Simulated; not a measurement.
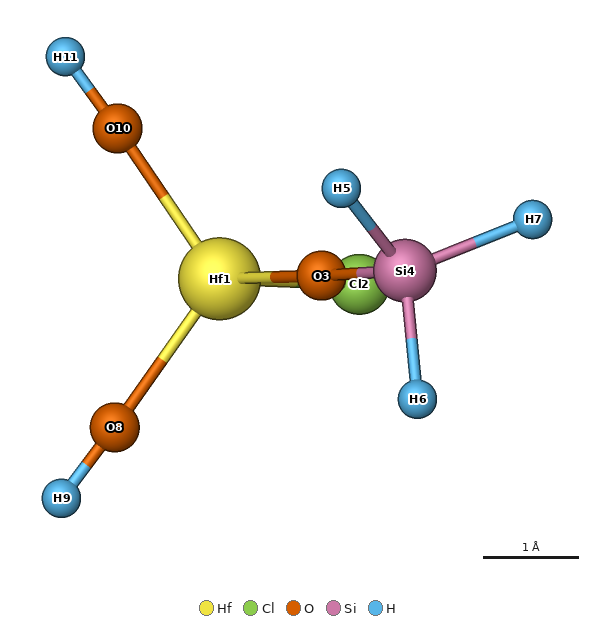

Fig. 1: The structure as given in the input (ball-and-stick view, seen at an oblique angle; atoms are numbered from 1 in the order of the input). Sticks mark near contacts.

# HfSiH$_{5}$ClO$_{3}$: molecular dynamics (part 1 of 4)

- system: HfSiH$_{5}$ClO$_{3}$
- method: RHF/def2-SVP

It belongs to a series of runs on one base structure; here: dynamics from the start. Figures and captions count atoms from 1; the log counts them from 0 in places.

## Input
```yaml
crystal:
  periodic: [false, false, false]
  atoms:
    - { symbol: Hf, position_ang: [-0.225688, -0.249756, 0.212501] }
    - { symbol: Cl, position_ang: [0.033867, 0.340935, 2.537606] }
    - { symbol: O, position_ang: [1.504668, -0.831824, -0.483051] }
    - { symbol: Si, position_ang: [2.943653, -1.348824, -1.090562] }
    - { symbol: H, position_ang: [2.718671, -2.45694, -2.047305] }
    - { symbol: H, position_ang: [3.624749, -0.240143, -1.797192] }
    - { symbol: H, position_ang: [3.815179, -1.829861, 0.004486] }
    - { symbol: O, position_ang: [-0.824046, 1.283597, -0.781403] }
    - { symbol: H, position_ang: [-1.137651, 2.016465, -1.277131] }
    - { symbol: O, position_ang: [-1.482297, -1.695624, 0.048976] }
    - { symbol: H, position_ang: [-2.109104, -2.386725, -0.054124] }
basis:
  gaussian: { orbitals: def2-SVP }
hamiltonian:
  xc: hf
md:
  timestep: 0.5
  n_steps: 100
  ensemble: nve
  temperature: 1500.0
  initial_velocities: maxwell_boltzmann
  seed: 769071
  masses: [{ species: H, mass: 2.014 }]
```

Command:
```bash
dft run input.yaml --threads 2 --pin off --max-ram 3072MiB --backend cpu --events-out ev --progress --plain --runs-dir out
```

## The program's output
```
Engine: dft, aarch64-unknown-linux-gnu
Functional definition: HF
  exchange = exact_x
  correlation = 0
1376 factors; integrals over basis functions are off by at most 3.3e-4 eV
mean field evaluation 1: about -27838.8914 eV, gradient 6.2e1 eV
mean field evaluation 2: about -27838.9772 eV, gradient 6.3e1 eV
mean field evaluation 4: about -27846.3193 eV, gradient 3.1e0 eV
mean field evaluation 8: about -27846.3829 eV, gradient 3.2e-1 eV
mean field -27846.38321331 eV, -1023.3357081328 hartree, gradient 9.8e-6 eV, S^2 0.000000; 0 other end points of the search recorded, 0 dependent functions left out
the calculation of the forces begins
reference -27846.38321331 eV, -1023.3357081328 hartree; 36, 36 occupied and 99, 99 virtual orbitals, 1376 factors
md step     0: t =     0.00 fs  T =  1500.0 K  F+E_penalty+E_count = -27846.38321331 eV  E_kin = 1.745010 eV  conserved = -27844.63820333 eV  (41 SCF iters)
these checks for a lower state are left out or cut short: starts, cluster_reference, orbital_swaps, neighbouring_geometries, increment
1376 factors; integrals over basis functions are off by at most 3.1e-4 eV
mean field evaluation 16: about -27846.1771 eV, gradient 8.3e0 eV
mean field -27846.36939148 eV, -1023.3352001897 hartree, gradient 1.1e-5 eV, S^2 0.000000; 0 other end points of the search recorded, 0 dependent functions left out
the calculation of the forces begins
reference -27846.36939148 eV, -1023.3352001897 hartree; 36, 36 occupied and 99, 99 virtual orbitals, 1376 factors
md step     1: t =     0.50 fs  T =  1488.1 K  F+E_penalty+E_count = -27846.36939148 eV  E_kin = 1.731222 eV  conserved = -27844.63816930 eV  (37 SCF iters)
[... from here on the SCF iterations and repeated set-up lines of each step are left out, up to the last step ...]
md step     2: t =     1.00 fs  T =  1454.4 K  F+E_penalty+E_count = -27846.32974317 eV  E_kin = 1.691956 eV  conserved = -27844.63778706 eV  (38 SCF iters)
md step     3: t =     1.50 fs  T =  1404.2 K  F+E_penalty+E_count = -27846.27077286 eV  E_kin = 1.633589 eV  conserved = -27844.63718344 eV  (37 SCF iters)
md step     4: t =     2.00 fs  T =  1346.0 K  F+E_penalty+E_count = -27846.20240343 eV  E_kin = 1.565892 eV  conserved = -27844.63651137 eV  (37 SCF iters)
md step     5: t =     2.50 fs  T =  1289.1 K  F+E_penalty+E_count = -27846.13555592 eV  E_kin = 1.499643 eV  conserved = -27844.63591302 eV  (37 SCF iters)
md step     6: t =     3.00 fs  T =  1241.6 K  F+E_penalty+E_count = -27846.07988020 eV  E_kin = 1.444379 eV  conserved = -27844.63550155 eV  (37 SCF iters)
md step     7: t =     3.50 fs  T =  1209.1 K  F+E_penalty+E_count = -27846.04195026 eV  E_kin = 1.406599 eV  conserved = -27844.63535168 eV  (37 SCF iters)
md step     8: t =     4.00 fs  T =  1193.6 K  F+E_penalty+E_count = -27846.02409303 eV  E_kin = 1.388602 eV  conserved = -27844.63549069 eV  (37 SCF iters)
md step     9: t =     4.50 fs  T =  1193.2 K  F+E_penalty+E_count = -27846.02399550 eV  E_kin = 1.388107 eV  conserved = -27844.63588818 eV  (37 SCF iters)
md step    10: t =     5.00 fs  T =  1202.4 K  F+E_penalty+E_count = -27846.03523414 eV  E_kin = 1.398784 eV  conserved = -27844.63645032 eV  (37 SCF iters)
md step    11: t =     5.50 fs  T =  1213.5 K  F+E_penalty+E_count = -27846.04879702 eV  E_kin = 1.411771 eV  conserved = -27844.63702603 eV  (37 SCF iters)
md step    12: t =     6.00 fs  T =  1218.9 K  F+E_penalty+E_count = -27846.05546711 eV  E_kin = 1.418031 eV  conserved = -27844.63743651 eV  (38 SCF iters)
md step    13: t =     6.50 fs  T =  1212.9 K  F+E_penalty+E_count = -27846.04857990 eV  E_kin = 1.411047 eV  conserved = -27844.63753307 eV  (39 SCF iters)
md step    14: t =     7.00 fs  T =  1194.0 K  F+E_penalty+E_count = -27846.02625524 eV  E_kin = 1.388983 eV  conserved = -27844.63727238 eV  (38 SCF iters)
md step    15: t =     7.50 fs  T =  1165.0 K  F+E_penalty+E_count = -27845.99200064 eV  E_kin = 1.355236 eV  conserved = -27844.63676513 eV  (38 SCF iters)
md step    16: t =     8.00 fs  T =  1131.9 K  F+E_penalty+E_count = -27845.95300798 eV  E_kin = 1.316760 eV  conserved = -27844.63624837 eV  (38 SCF iters)
md step    17: t =     8.50 fs  T =  1100.8 K  F+E_penalty+E_count = -27845.91661607 eV  E_kin = 1.280647 eV  conserved = -27844.63596890 eV  (38 SCF iters)
md step    18: t =     9.00 fs  T =  1075.0 K  F+E_penalty+E_count = -27845.88667921 eV  E_kin = 1.250635 eV  conserved = -27844.63604415 eV  (38 SCF iters)
md step    19: t =     9.50 fs  T =  1053.4 K  F+E_penalty+E_count = -27845.86186844 eV  E_kin = 1.225470 eV  conserved = -27844.63639810 eV  (38 SCF iters)
md step    20: t =    10.00 fs  T =  1031.5 K  F+E_penalty+E_count = -27845.83679917 eV  E_kin = 1.199976 eV  conserved = -27844.63682305 eV  (38 SCF iters)
md step    21: t =    10.50 fs  T =  1004.0 K  F+E_penalty+E_count = -27845.80512485 eV  E_kin = 1.168021 eV  conserved = -27844.63710342 eV  (42 SCF iters)
md step    22: t =    11.00 fs  T =   967.6 K  F+E_penalty+E_count = -27845.76276914 eV  E_kin = 1.125651 eV  conserved = -27844.63711828 eV  (38 SCF iters)
md step    23: t =    11.50 fs  T =   922.3 K  F+E_penalty+E_count = -27845.70976723 eV  E_kin = 1.072896 eV  conserved = -27844.63687081 eV  (37 SCF iters)
md step    24: t =    12.00 fs  T =   871.5 K  F+E_penalty+E_count = -27845.65024519 eV  E_kin = 1.013793 eV  conserved = -27844.63645234 eV  (37 SCF iters)
md step    25: t =    12.50 fs  T =   820.9 K  F+E_penalty+E_count = -27845.59101575 eV  E_kin = 0.955027 eV  conserved = -27844.63598892 eV  (37 SCF iters)
md step    26: t =    13.00 fs  T =   777.1 K  F+E_penalty+E_count = -27845.53961107 eV  E_kin = 0.904015 eV  conserved = -27844.63559564 eV  (38 SCF iters)
md step    27: t =    13.50 fs  T =   745.3 K  F+E_penalty+E_count = -27845.50244867 eV  E_kin = 0.867094 eV  conserved = -27844.63535440 eV  (38 SCF iters)
md step    28: t =    14.00 fs  T =   729.1 K  F+E_penalty+E_count = -27845.48350047 eV  E_kin = 0.848192 eV  conserved = -27844.63530873 eV  (38 SCF iters)
md step    29: t =    14.50 fs  T =   729.0 K  F+E_penalty+E_count = -27845.48357779 eV  E_kin = 0.848113 eV  conserved = -27844.63546516 eV  (38 SCF iters)
md step    30: t =    15.00 fs  T =   743.1 K  F+E_penalty+E_count = -27845.50022850 eV  E_kin = 0.864434 eV  conserved = -27844.63579484 eV  (38 SCF iters)
md step    31: t =    15.50 fs  T =   766.8 K  F+E_penalty+E_count = -27845.52822522 eV  E_kin = 0.891992 eV  conserved = -27844.63623362 eV  (38 SCF iters)
md step    32: t =    16.00 fs  T =   794.2 K  F+E_penalty+E_count = -27845.56062884 eV  E_kin = 0.923943 eV  conserved = -27844.63668543 eV  (39 SCF iters)
md step    33: t =    16.50 fs  T =   819.5 K  F+E_penalty+E_count = -27845.59034606 eV  E_kin = 0.953309 eV  conserved = -27844.63703673 eV  (38 SCF iters)
md step    34: t =    17.00 fs  T =   837.9 K  F+E_penalty+E_count = -27845.61191601 eV  E_kin = 0.974725 eV  conserved = -27844.63719111 eV  (39 SCF iters)
md step    35: t =    17.50 fs  T =   847.5 K  F+E_penalty+E_count = -27845.62298799 eV  E_kin = 0.985874 eV  conserved = -27844.63711404 eV  (39 SCF iters)
md step    36: t =    18.00 fs  T =   849.2 K  F+E_penalty+E_count = -27845.62480752 eV  E_kin = 0.987943 eV  conserved = -27844.63686493 eV  (38 SCF iters)
md step    37: t =    18.50 fs  T =   846.4 K  F+E_penalty+E_count = -27845.62127047 eV  E_kin = 0.984690 eV  conserved = -27844.63658094 eV  (38 SCF iters)
md step    38: t =    19.00 fs  T =   842.8 K  F+E_penalty+E_count = -27845.61681699 eV  E_kin = 0.980409 eV  conserved = -27844.63640809 eV  (38 SCF iters)
md step    39: t =    19.50 fs  T =   840.5 K  F+E_penalty+E_count = -27845.61418650 eV  E_kin = 0.977757 eV  conserved = -27844.63642946 eV  (38 SCF iters)
md step    40: t =    20.00 fs  T =   839.4 K  F+E_penalty+E_count = -27845.61314852 eV  E_kin = 0.976522 eV  conserved = -27844.63662662 eV  (38 SCF iters)
md step    41: t =    20.50 fs  T =   837.1 K  F+E_penalty+E_count = -27845.61073604 eV  E_kin = 0.973832 eV  conserved = -27844.63690420 eV  (38 SCF iters)
md step    42: t =    21.00 fs  T =   830.0 K  F+E_penalty+E_count = -27845.60268721 eV  E_kin = 0.965553 eV  conserved = -27844.63713453 eV  (38 SCF iters)
md step    43: t =    21.50 fs  T =   815.1 K  F+E_penalty+E_count = -27845.58540935 eV  E_kin = 0.948203 eV  conserved = -27844.63720589 eV  (38 SCF iters)
md step    44: t =    22.00 fs  T =   791.4 K  F+E_penalty+E_count = -27845.55771442 eV  E_kin = 0.920653 eV  conserved = -27844.63706127 eV  (42 SCF iters)
md step    45: t =    22.50 fs  T =   760.7 K  F+E_penalty+E_count = -27845.52171114 eV  E_kin = 0.884991 eV  conserved = -27844.63672036 eV  (38 SCF iters)
md step    46: t =    23.00 fs  T =   727.4 K  F+E_penalty+E_count = -27845.48253532 eV  E_kin = 0.846266 eV  conserved = -27844.63626953 eV  (38 SCF iters)
md step    47: t =    23.50 fs  T =   697.3 K  F+E_penalty+E_count = -27845.44704926 eV  E_kin = 0.811220 eV  conserved = -27844.63582919 eV  (39 SCF iters)
md step    48: t =    24.00 fs  T =   676.1 K  F+E_penalty+E_count = -27845.42199951 eV  E_kin = 0.786486 eV  conserved = -27844.63551372 eV  (39 SCF iters)
md step    49: t =    24.50 fs  T =   667.8 K  F+E_penalty+E_count = -27845.41224203 eV  E_kin = 0.776841 eV  conserved = -27844.63540061 eV  (39 SCF iters)
md step    50: t =    25.00 fs  T =   673.9 K  F+E_penalty+E_count = -27845.41951907 eV  E_kin = 0.784004 eV  conserved = -27844.63551543 eV  (40 SCF iters)
md step    51: t =    25.50 fs  T =   693.0 K  F+E_penalty+E_count = -27845.44203627 eV  E_kin = 0.806205 eV  conserved = -27844.63583145 eV  (39 SCF iters)
md step    52: t =    26.00 fs  T =   720.8 K  F+E_penalty+E_count = -27845.47486550 eV  E_kin = 0.838588 eV  conserved = -27844.63627773 eV  (40 SCF iters)
md step    53: t =    26.50 fs  T =   751.5 K  F+E_penalty+E_count = -27845.51105115 eV  E_kin = 0.874298 eV  conserved = -27844.63675304 eV  (39 SCF iters)
md step    54: t =    27.00 fs  T =   778.8 K  F+E_penalty+E_count = -27845.54320407 eV  E_kin = 0.906060 eV  conserved = -27844.63714375 eV  (39 SCF iters)
md step    55: t =    27.50 fs  T =   797.6 K  F+E_penalty+E_count = -27845.56527949 eV  E_kin = 0.927929 eV  conserved = -27844.63735081 eV  (39 SCF iters)
md step    56: t =    28.00 fs  T =   805.2 K  F+E_penalty+E_count = -27845.57410153 eV  E_kin = 0.936777 eV  conserved = -27844.63732461 eV  (39 SCF iters)
md step    57: t =    28.50 fs  T =   802.0 K  F+E_penalty+E_count = -27845.57009536 eV  E_kin = 0.933002 eV  conserved = -27844.63709373 eV  (40 SCF iters)
md step    58: t =    29.00 fs  T =   790.9 K  F+E_penalty+E_count = -27845.55681367 eV  E_kin = 0.920052 eV  conserved = -27844.63676122 eV  (39 SCF iters)
md step    59: t =    29.50 fs  T =   776.1 K  F+E_penalty+E_count = -27845.53934702 eV  E_kin = 0.902892 eV  conserved = -27844.63645529 eV  (40 SCF iters)
md step    60: t =    30.00 fs  T =   761.7 K  F+E_penalty+E_count = -27845.52236911 eV  E_kin = 0.886108 eV  conserved = -27844.63626076 eV  (39 SCF iters)
md step    61: t =    30.50 fs  T =   750.1 K  F+E_penalty+E_count = -27845.50880773 eV  E_kin = 0.872616 eV  conserved = -27844.63619200 eV  (40 SCF iters)
md step    62: t =    31.00 fs  T =   742.1 K  F+E_penalty+E_count = -27845.49958572 eV  E_kin = 0.863368 eV  conserved = -27844.63621736 eV  (39 SCF iters)
md step    63: t =    31.50 fs  T =   737.4 K  F+E_penalty+E_count = -27845.49409985 eV  E_kin = 0.857800 eV  conserved = -27844.63630005 eV  (39 SCF iters)
md step    64: t =    32.00 fs  T =   734.5 K  F+E_penalty+E_count = -27845.49086031 eV  E_kin = 0.854454 eV  conserved = -27844.63640621 eV  (39 SCF iters)
md step    65: t =    32.50 fs  T =   732.0 K  F+E_penalty+E_count = -27845.48810684 eV  E_kin = 0.851612 eV  conserved = -27844.63649514 eV  (39 SCF iters)
md step    66: t =    33.00 fs  T =   728.9 K  F+E_penalty+E_count = -27845.48450358 eV  E_kin = 0.847985 eV  conserved = -27844.63651841 eV  (42 SCF iters)
md step    67: t =    33.50 fs  T =   725.0 K  F+E_penalty+E_count = -27845.47987166 eV  E_kin = 0.843427 eV  conserved = -27844.63644458 eV  (39 SCF iters)
md step    68: t =    34.00 fs  T =   721.5 K  F+E_penalty+E_count = -27845.47562550 eV  E_kin = 0.839345 eV  conserved = -27844.63628078 eV  (40 SCF iters)
md step    69: t =    34.50 fs  T =   720.8 K  F+E_penalty+E_count = -27845.47461434 eV  E_kin = 0.838541 eV  conserved = -27844.63607302 eV  (40 SCF iters)
md step    70: t =    35.00 fs  T =   725.9 K  F+E_penalty+E_count = -27845.48037343 eV  E_kin = 0.844486 eV  conserved = -27844.63588766 eV  (40 SCF iters)
md step    71: t =    35.50 fs  T =   739.5 K  F+E_penalty+E_count = -27845.49606875 eV  E_kin = 0.860281 eV  conserved = -27844.63578745 eV  (40 SCF iters)
md step    72: t =    36.00 fs  T =   763.1 K  F+E_penalty+E_count = -27845.52350076 eV  E_kin = 0.887687 eV  conserved = -27844.63581344 eV  (39 SCF iters)
md step    73: t =    36.50 fs  T =   796.4 K  F+E_penalty+E_count = -27845.56245630 eV  E_kin = 0.926482 eV  conserved = -27844.63597407 eV  (39 SCF iters)
md step    74: t =    37.00 fs  T =   837.5 K  F+E_penalty+E_count = -27845.61058033 eV  E_kin = 0.974339 eV  conserved = -27844.63624110 eV  (38 SCF iters)
md step    75: t =    37.50 fs  T =   883.0 K  F+E_penalty+E_count = -27845.66382872 eV  E_kin = 1.027276 eV  conserved = -27844.63655275 eV  (38 SCF iters)
md step    76: t =    38.00 fs  T =   928.9 K  F+E_penalty+E_count = -27845.71744079 eV  E_kin = 1.080615 eV  conserved = -27844.63682619 eV  (38 SCF iters)
md step    77: t =    38.50 fs  T =   971.5 K  F+E_penalty+E_count = -27845.76720198 eV  E_kin = 1.130213 eV  conserved = -27844.63698896 eV  (38 SCF iters)
md step    78: t =    39.00 fs  T =  1008.8 K  F+E_penalty+E_count = -27845.81053724 eV  E_kin = 1.173526 eV  conserved = -27844.63701129 eV  (38 SCF iters)
md step    79: t =    39.50 fs  T =  1040.1 K  F+E_penalty+E_count = -27845.84690822 eV  E_kin = 1.209978 eV  conserved = -27844.63693028 eV  (39 SCF iters)
md step    80: t =    40.00 fs  T =  1066.2 K  F+E_penalty+E_count = -27845.87722039 eV  E_kin = 1.240391 eV  conserved = -27844.63682916 eV  (39 SCF iters)
md step    81: t =    40.50 fs  T =  1088.1 K  F+E_penalty+E_count = -27845.90259143 eV  E_kin = 1.265820 eV  conserved = -27844.63677136 eV  (38 SCF iters)
md step    82: t =    41.00 fs  T =  1106.0 K  F+E_penalty+E_count = -27845.92341646 eV  E_kin = 1.286666 eV  conserved = -27844.63675032 eV  (38 SCF iters)
md step    83: t =    41.50 fs  T =  1119.9 K  F+E_penalty+E_count = -27845.93947418 eV  E_kin = 1.302770 eV  conserved = -27844.63670421 eV  (38 SCF iters)
md step    84: t =    42.00 fs  T =  1129.7 K  F+E_penalty+E_count = -27845.95086269 eV  E_kin = 1.314274 eV  conserved = -27844.63658842 eV  (38 SCF iters)
md step    85: t =    42.50 fs  T =  1136.7 K  F+E_penalty+E_count = -27845.95874172 eV  E_kin = 1.322314 eV  conserved = -27844.63642791 eV  (39 SCF iters)
md step    86: t =    43.00 fs  T =  1142.2 K  F+E_penalty+E_count = -27845.96511853 eV  E_kin = 1.328824 eV  conserved = -27844.63629434 eV  (39 SCF iters)
md step    87: t =    43.50 fs  T =  1148.2 K  F+E_penalty+E_count = -27845.97193414 eV  E_kin = 1.335693 eV  conserved = -27844.63624124 eV  (39 SCF iters)
md step    88: t =    44.00 fs  T =  1155.3 K  F+E_penalty+E_count = -27845.98031948 eV  E_kin = 1.344054 eV  conserved = -27844.63626580 eV  (42 SCF iters)
md step    89: t =    44.50 fs  T =  1164.1 K  F+E_penalty+E_count = -27845.99055642 eV  E_kin = 1.354228 eV  conserved = -27844.63632859 eV  (38 SCF iters)
md step    90: t =    45.00 fs  T =  1174.3 K  F+E_penalty+E_count = -27846.00253197 eV  E_kin = 1.366139 eV  conserved = -27844.63639315 eV  (39 SCF iters)
md step    91: t =    45.50 fs  T =  1186.0 K  F+E_penalty+E_count = -27846.01614787 eV  E_kin = 1.379697 eV  conserved = -27844.63645074 eV  (37 SCF iters)
md step    92: t =    46.00 fs  T =  1199.0 K  F+E_penalty+E_count = -27846.03134855 eV  E_kin = 1.394831 eV  conserved = -27844.63651754 eV  (37 SCF iters)
md step    93: t =    46.50 fs  T =  1213.1 K  F+E_penalty+E_count = -27846.04780954 eV  E_kin = 1.411192 eV  conserved = -27844.63661724 eV  (37 SCF iters)
md step    94: t =    47.00 fs  T =  1227.3 K  F+E_penalty+E_count = -27846.06454201 eV  E_kin = 1.427779 eV  conserved = -27844.63676329 eV  (38 SCF iters)
md step    95: t =    47.50 fs  T =  1240.2 K  F+E_penalty+E_count = -27846.07968281 eV  E_kin = 1.442736 eV  conserved = -27844.63694650 eV  (37 SCF iters)
md step    96: t =    48.00 fs  T =  1249.4 K  F+E_penalty+E_count = -27846.09065678 eV  E_kin = 1.453527 eV  conserved = -27844.63712982 eV  (37 SCF iters)
md step    97: t =    48.50 fs  T =  1252.9 K  F+E_penalty+E_count = -27846.09477901 eV  E_kin = 1.457526 eV  conserved = -27844.63725288 eV  (37 SCF iters)
md step    98: t =    49.00 fs  T =  1248.9 K  F+E_penalty+E_count = -27846.09019697 eV  E_kin = 1.452943 eV  conserved = -27844.63725386 eV  (37 SCF iters)
md step    99: t =    49.50 fs  T =  1237.6 K  F+E_penalty+E_count = -27846.07682648 eV  E_kin = 1.439723 eV  conserved = -27844.63710382 eV  (37 SCF iters)
these checks for a lower state are left out or cut short: starts, cluster_reference, orbital_swaps, neighbouring_geometries, increment
1376 factors; integrals over basis functions are off by at most 5.4e-4 eV
mean field -27846.05673615 eV, -1023.3237103185 hartree, gradient 1.1e-5 eV, S^2 0.000000; 0 other end points of the search recorded, 0 dependent functions left out
the calculation of the forces begins
reference -27846.05673615 eV, -1023.3237103185 hartree; 36, 36 occupied and 99, 99 virtual orbitals, 1376 factors
1376 factors; integrals over basis functions are off by at most 5.4e-4 eV
mean field evaluation 992: about -27846.0567 eV, gradient 9.6e-2 eV
mean field -27846.05673615 eV, -1023.3237103185 hartree, gradient 1.1e-5 eV, S^2 0.000000; 1 other end points of the search recorded, 0 dependent functions left out
the calculation of the forces begins
reference -27846.05673615 eV, -1023.3237103185 hartree; 36, 36 occupied and 99, 99 virtual orbitals, 1376 factors
md step   100: t =    50.00 fs  T =  1220.5 K  F+E_penalty+E_count = -27846.05673615 eV  E_kin = 1.419892 eV  conserved = -27844.63684379 eV  (42 SCF iters)
```

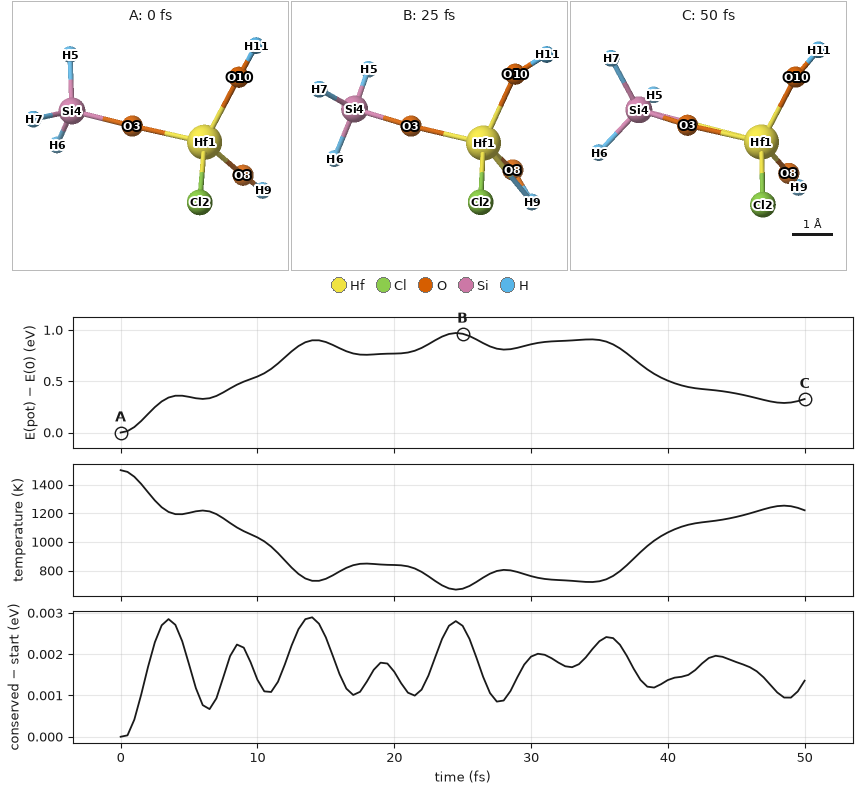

Fig. 2: Frames of the molecular dynamics (ball-and-stick, seen at a tilt) above the curves, on which the letters mark them. The trajectory kept here has 101 frames over 50 fs. The temperature starts at 1500 K, ranges from 668 to 1500 K and averages 948 K over the second half. The potential energy ends 0.326 eV above its first value. The conserved quantity stays within 0.0029 eV. After an unweighted best fit of the last frame on the first, the root-mean-square displacement is 0.75 Å, and H5 has moved furthest (1.40 Å).

Time and hardware: the run behind this (11 atoms in its input) took 5 min on 2 threads of Arm Neoverse V2, with a peak memory of 0.31 GiB. The host was shared, so the time is rough. The program was a development build.
